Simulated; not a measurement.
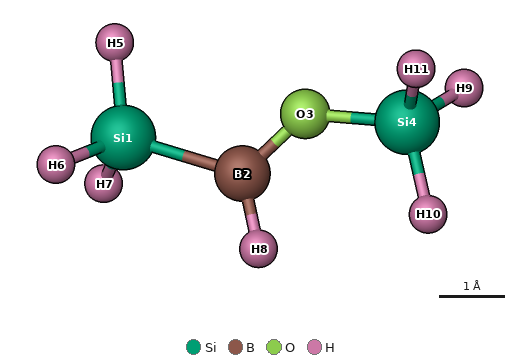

**Figure 1.** The input geometry (ball-and-stick view, seen at a tilt; atoms are numbered from 1 in the order of the input).

BSi2H7O (charge +1): single-point calculation

- system: BSi2H7O, charge +1, multiplicity 2
- method: UKS rPW86-PBE-d4/ANO-RCC-VTZP

The geometry comes from this level: PBE0-D4/def2-TZVP.

The input:
```yaml
crystal:
  periodic: [false, false, false]
  atoms:
    - {symbol: Si, position_ang: [-0.613724, 2.170734, 0.440521]}
    - {symbol: B, position_ang: [-0.458224, 0.147397, 0.363462]}
    - {symbol: O, position_ang: [0.502937, -0.439541, -0.377828]}
    - {symbol: Si, position_ang: [0.887303, -2.034031, -0.645025]}
    - {symbol: H, position_ang: [0.411507, 2.879424, -0.373727]}
    - {symbol: H, position_ang: [-0.492352, 2.629917, 1.854742]}
    - {symbol: H, position_ang: [-1.964677, 2.587535, -0.036085]}
    - {symbol: H, position_ang: [-1.225140, -0.555569, 0.979915]}
    - {symbol: H, position_ang: [0.787071, -2.284807, -2.101593]}
    - {symbol: H, position_ang: [-0.048986, -2.911363, 0.102058]}
    - {symbol: H, position_ang: [2.279586, -2.246596, -0.185740]}
basis:
  gaussian: {orbitals: ANO-RCC-VTZP, point_charges: [{charge: -1.00, position_ang: [6.046, 0.654, -0.940]}]}
total_charge: 1
magnetization: {spin_polarized: true, initial_magnetization: 1}
hamiltonian: {xc: {name: rPW86-PBE}, dispersion: d4}
scf: {lower_state_search: light}
outputs: {forces: true}
```

Launch command:
```bash
dft run in.yaml --threads 2 --pin off --events-out ev --progress --plain --max-ram 4352MiB
```

Log:
```
Error: YAML parse error: error: line 21 column 1: unknown field `outputs`, expected one of crystal, accuracy, basis, kpoints, hamiltonian, magnetization, projection, total_charge, correlation, batch, efield, external_charges, scf, relax, neb, saddle, md, ramp, phonons, dielectric, real_time, elastic, magnetic_configurations, gw, evaluate, workflow, output, checkpoint, execution
  --> <input>:21:1
   |
19 | hamiltonian: {xc: {name: rPW86-PBE}, dispersion: d4}
20 | scf: {lower_state_search: light}
21 | outputs: {forces: true}
   | ^ unknown field `outputs`, expected one of crystal, accuracy, basis, kpoints, hamiltonian, magnetization, projection, total_charge, correlation, batch, efield, external_charges, scf, relax, neb, saddle, md, ramp, phonons, dielectric, real_time, elastic, magnetic_configurations, gw, evaluate, workflow, output, checkpoint, execution
```

What the run reported:

| quantity | value |
| --- | --- |
| outcome | refused by the program |
| hardware | 2 threads of Arm Neoverse V2, 23 GiB of memory available, shared host |

What went wrong:

This input holds a deliberate fault: key. The program refused the input: “YAML parse error: error: line 21 column 1: unknown field `outputs`, expected one of crystal, accuracy, basis, kpoints, hamiltonian, magnetization, projection, total_charge, correlation, batch, efield, external_charges, scf, relax, neb, saddle, md, ramp, phonons, dielectric, real_time, elastic, magnetic_configurations, …”

Timing: the run behind this (11 atoms in its input) lasted 0.05 s of wall time on 2 threads of Arm Neoverse V2. The machine was shared, so the time is rough. The program was a development build.
